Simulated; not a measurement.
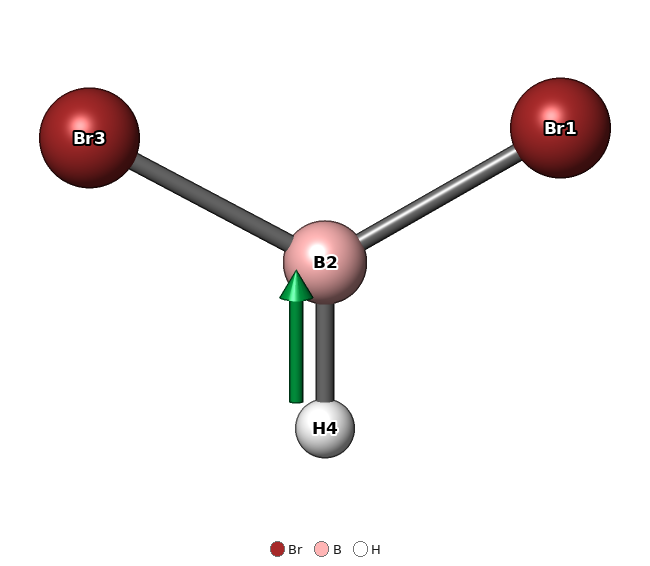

The arrows show one normal mode. Harmonic vibrations computed with RKS PBE0-D4/def2-TZVP at a stationary point of the same level.

Q: What kind of motion is it?

A: Mostly B–H stretching.

Q: At what wavenumber does it lie?

A: 2706 cm⁻¹; it is mode 6 of 6 counted from the lowest.

Time and hardware: the PBE0-D4/def2-TZVP vibrational analysis behind this (4 atoms in its input) needed 28 s on 4 threads of Arm Neoverse V1. The host was shared, and the program was a development build.
